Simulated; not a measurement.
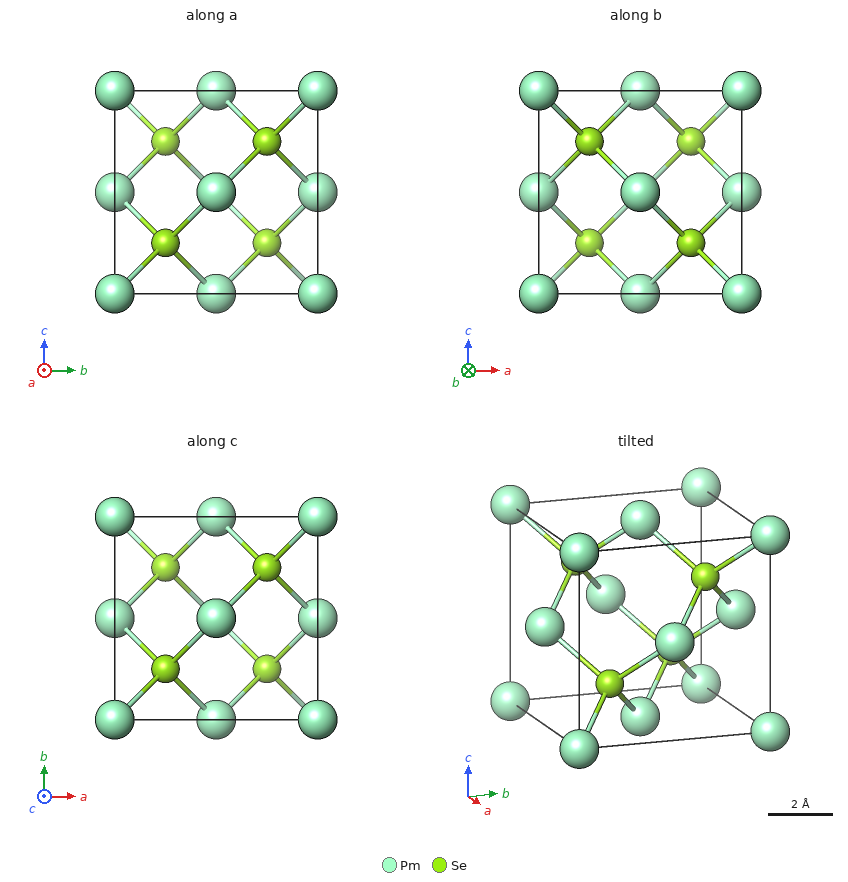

We look at a ball-and-stick model of the crystal along the a axis, along the b axis, along the c axis and slightly off an axis. Lines trace the edges of the conventional unit cell.

Lattice parameters: a = 6.4040 Å, b = 6.4040 Å, c = 6.4040 Å, α = 90.000°, β = 90.000°, γ = 90.000°.

**Write down what is shown as a CIF with its space group and independent sites.**

```cif
data_structure
_symmetry_space_group_name_H-M 'F -4 3 m'
_symmetry_Int_Tables_number 216
_cell_length_a 6.4040
_cell_length_b 6.4040
_cell_length_c 6.4040
_cell_angle_alpha 90.000
_cell_angle_beta 90.000
_cell_angle_gamma 90.000
_cell_volume 262.63
loop_
_atom_site_label
_atom_site_type_symbol
_atom_site_symmetry_multiplicity
_atom_site_Wyckoff_symbol
_atom_site_fract_x
_atom_site_fract_y
_atom_site_fract_z
_atom_site_occupancy
Pm1 Pm 4 a 0.0000 0.0000 0.0000 1
Se1 Se 4 d 0.2500 0.2500 0.7500 1
```

The structure comes from a structure type filled with these elements by a generator (whether the compound takes this form wasn't checked). Earlier steps of the study, as a rule a relaxation of our own, may have changed the cell and positions, so they can lie some per cent off the listed ones. A calculation with the program used it as input.

At this level of theory the run's own cell isn't at rest (compressed, at 7 GPa), so its distances can differ from those at equilibrium, the more so the softer the solid.

Cost: the PBE single point behind this (2 atoms in its input) took 21 s on 2 threads of Arm Neoverse V2, with a peak memory of 0.56 GiB. Command: `dft run input.yaml --threads 2 --pin off --max-ram 2662MiB --backend cpu --events-out ev --progress --plain --runs-dir out`. The host was shared with other jobs. The program was a development build.
